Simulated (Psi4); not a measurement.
## Single-point calculation of GeH2

GeH2, computed with CAM-B3LYP/def2-TZVP, RKS (Psi4 1.11).

The geometry comes from this level: PBE0-D4/def2-TZVP.

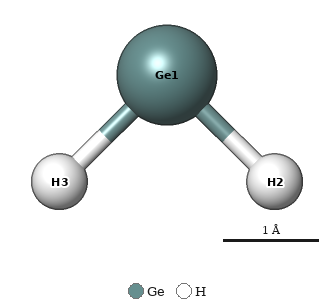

**Figure 1.** The structure as given in the input (ball-and-stick view, seen on its broad side; atoms are numbered from 1 in the order of the input). Sticks mark near contacts.

## The input (input.in)
```
memory 1600 mb

molecule geom {
  0 1
  Ge    -0.570100     0.405100    -0.263700
  H      0.783000     0.743600     0.509000
  H     -0.212900    -1.148700    -0.245300
  units angstrom
  symmetry c1
}

set {
  basis                def2-TZVP
  reference            rks
  puream               true
  scf_type             pk
  dft_radial_points    99
  dft_spherical_points 590
  d_convergence        0.01
  e_convergence        0.01
}

result, w = energy("cam-b3lyp", return_wfn=True)
```

Hardware: 1 thread of Intel Xeon (Granite Rapids), 12 GiB of memory available, shared host.

Run as:
```bash
psi4 input.in input.out -n 1
```

## Output
```
Psi4 1.11 release

   => Loading Basis Set <=

    Name: DEF2-TZVP
    Role: ORBITAL
    Keyword: BASIS

         ---------------------------------------------------------
                                   SCF
                              RKS Reference
                        1 Threads,   1525 MiB Core
         ---------------------------------------------------------

  ==> Geometry <==

    Molecular point group: c1
    Full point group: Cs

    Geometry (in Angstrom), charge = 0, multiplicity = 1:

       Center              X                  Y                   Z               Mass
    ------------   -----------------  -----------------  -----------------  -----------------
         GE          -0.024958252672     0.016208590655     0.000000000000    73.921177761000
         H            1.532865847906     0.356372112592    -0.000000000000     1.007825032230
         H            0.297752933533    -1.545227392759    -0.000000000000     1.007825032230

  Running in c1 symmetry.

  Rotational constants: A =      6.83497  B =      6.50645  C =      3.33333 [cm^-1]
  Rotational constants: A = 204907.26324  B = 195058.57099  C =  99930.83042 [MHz]
  Nuclear repulsion =   21.473702028079785

  Charge       = 0
  Multiplicity = 1
  Electrons    = 34
  Nalpha       = 17
  Nbeta        = 17

  ==> Algorithm <==

  SCF Algorithm Type is PK.
  DIIS enabled.
  MOM disabled.
  Fractional occupation disabled.
  Guess Type is SAD.
  Energy threshold   = 1.00e-02
  Density threshold  = 1.00e-02
  Integral threshold = 1.00e-12

  ==> Primary Basis <==

  Basis Set: DEF2-TZVP
    Blend: DEF2-TZVP
    Number of shells: 24
    Number of basis functions: 60
    Number of Cartesian functions: 67
    Spherical Harmonics?: true
    Max angular momentum: 3

  ==> DFT Potential <==

   => LibXC <=

    Version 7.1.2

   => Composite Functional: CAM-B3LYP <=

    CAM-B3LYP Hyb-GGA Exchange-Correlation Functional

    Deriv               =              1
    GGA                 =           TRUE
    Meta                =          FALSE

    Exchange Hybrid     =           TRUE
    MP2 Hybrid          =          FALSE

   => Exchange Functionals <=

    0.3500         Becke 88 [omega = 0.3300]
    0.4600   Short-range recipe for B88 functional - erf [omega = 0.3300]

   => Exact (HF) Exchange <=

    0.4600            HF,LR [omega = 0.3300]
    0.1900               HF

   => Correlation Functionals <=

    0.1900   Vosko, Wilk & Nusair (VWN5)
    0.8100   Lee, Yang & Parr

   => LibXC Density Thresholds  <==

    XC_HYB_GGA_XC_CAM_B3LYP:  1.00E-14

   => Molecular Quadrature <=

    Radial Scheme          =       TREUTLER
    Pruning Scheme         =           NONE
    Nuclear Scheme         =       TREUTLER

    Blocking Scheme        =         OCTREE
    BS radius alpha        =              1
    Pruning alpha          =              1
    Radial Points          =             99
    Spherical Points       =            590
    Total Points           =         166385
    Total Blocks           =           1281
    Max Points             =            256
    Max Functions          =             60
    Weights Tolerance      =       1.00E-15

  ==> Integral Setup <==

  Using in-core PK algorithm.
   Calculation information:
      Number of atoms:                   3
      Number of AO shells:              24
      Number of primitives:             50
      Number of atomic orbitals:        67
      Number of basis functions:        60

      Integral cutoff                 1.00e-12
      Number of threads:                 1

  Performing in-core PK
  Using 5026095 doubles for integral storage.
  We computed 45150 shell quartets total.
  Whereas there are 45150 unique shell quartets.

  Computing range-separated integrals for PK
  We computed 45150 wK shell quartets total.
  Whereas there are 45150 wK unique shell quartets.

  ==> DiskJK: Disk-Based J/K Matrices <==

    J tasked:                  Yes
    K tasked:                  Yes
    wK tasked:                 Yes
    Omega:               3.300E-01
    Memory [MiB]:              882
    Schwarz Cutoff:          1E-12

  Cached 100.0% of DFT collocation blocks in 0.256 [GiB].

  Minimum eigenvalue in the overlap matrix is 1.3496909892E-02.
  Reciprocal condition number of the overlap matrix is 3.1928798899E-03.
    Using symmetric orthogonalization.

  ==> Pre-Iterations <==

  SCF Guess: Superposition of Atomic Densities via on-the-fly atomic UHF (no occupation information).

   -------------------------
    Irrep   Nso     Nmo
   -------------------------
     A         60      60
   -------------------------
    Total      60      60
   -------------------------

  ==> Iterations <==

                        Total Energy        Delta E     RMS |[F,P]|

   @RKS iter SAD: -2074.63949597415103   -2.07464e+03   0.00000e+00
   @RKS iter   1: -2076.79144991450585   -2.15195e+00   5.01491e-02 DIIS/ADIIS
   @RKS iter   2: -2074.80671181300522    1.98474e+00   8.77971e-02 DIIS/ADIIS
   @RKS iter   3: -2078.22299465122023   -3.41628e+00   8.82909e-03 DIIS/ADIIS
   @RKS iter   4: -2078.26262748793260   -3.96328e-02   5.19916e-04 DIIS/ADIIS
   @RKS iter   5: -2078.26281024677883   -1.82759e-04   4.48287e-05 DIIS
  Energy and wave function converged.

  ==> Post-Iterations <==

   Electrons on quadrature grid:
      Ntotal   =   34.0000000596 ; deviation = 5.964e-08

    Orbital Energies [Eh]
    ---------------------

    Doubly Occupied:

       1A   -398.814537     2A    -49.851393     3A    -44.376776
       4A    -44.372765     5A    -44.371834     6A     -6.293755
       7A     -4.475295     8A     -4.462889     9A     -4.459691
      10A     -1.295941    11A     -1.292522    12A     -1.289873
      13A     -1.282230    14A     -1.279544    15A     -0.592906
      16A     -0.374338    17A     -0.301091

    Virtual:

      18A     -0.072567    19A      0.076029    20A      0.091800
      21A      0.208275    22A      0.230151    23A      0.232412
      24A      0.234950    25A      0.251579    26A      0.332585
      27A      0.361903    28A      0.417492    29A      0.472756
      30A      0.490690    31A      0.512718    32A      0.927901
      33A      0.935337    34A      0.935863    35A      0.968631
      36A      1.034836    37A      1.046671    38A      1.052715
      39A      1.058687    40A      1.077382    41A      1.103573
      42A      1.261624    43A      1.290114    44A      1.756663
      45A      1.847569    46A      1.904893    47A      1.992077
      48A      2.233287    49A      2.372050    50A      2.502552
      51A      2.542676    52A      2.668164    53A      2.671339
      54A      2.708359    55A      2.796663    56A      2.910558
      57A      3.743284    58A      3.967566    59A      4.336165
      60A      5.261856

    Final Occupation by Irrep:
              A
    DOCC [    17 ]
    NA   [    17 ]
    NB   [    17 ]

  @RKS Final Energy: -2078.26281024677883

   => Energetics <=

    Nuclear Repulsion Energy =             21.4737020280797850
    One-Electron Energy =               -2938.1835139162794803
    Two-Electron Energy =                 900.6806462350343736
    DFT Exchange-Correlation Energy =     -62.2336445936138034
    Empirical Dispersion Energy =           0.0000000000000000
    VV10 Nonlocal Energy =                  0.0000000000000000
    Total Energy =                      -2078.2628102467788267

Computation Completed

Properties will be evaluated at   0.000000,   0.000000,   0.000000 [a0]

Properties computed using the SCF density matrix

 Multipole Moments:

 ------------------------------------------------------------------------------------
     Multipole            Electronic (a.u.)      Nuclear  (a.u.)        Total (a.u.)
 ------------------------------------------------------------------------------------

 L = 1.  Multiply by 2.5417464519 to convert [e a0] to [Debye]
 Dipole X            :         -2.0241379            1.9501117           -0.0740261
 Dipole Y            :          1.3144444           -1.2664574            0.0479870
 Dipole Z            :         -0.0000000           -0.0000000           -0.0000000
 Magnitude           :                                                    0.0882192

 ------------------------------------------------------------------------------------

	total time  =          2 seconds =       0.03 minutes

    Psi4 run time: 0:00:02.27
```

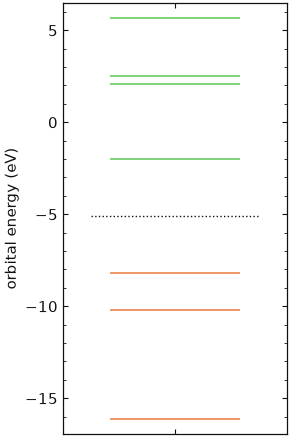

**Figure 2.** Orbital energies near the frontier; the dotted line parts filled from empty levels, and levels within 0.02 eV of each other stand side by side. Highest filled −8.19 eV, lowest empty −1.97 eV, 6.22 eV apart.

## Results in brief

```tsv
quantity	value
outcome	converged
total energy	−2078.262810 hartree
basis functions	60
HOMO	−8.19 eV
LUMO	−1.97 eV
dipole moment	0.22 D
wall time	3.3 s
peak memory	0.55 GiB
```

These settings are looser than, or depart from, a standard set-up, so the numbers are not reference values for this system.
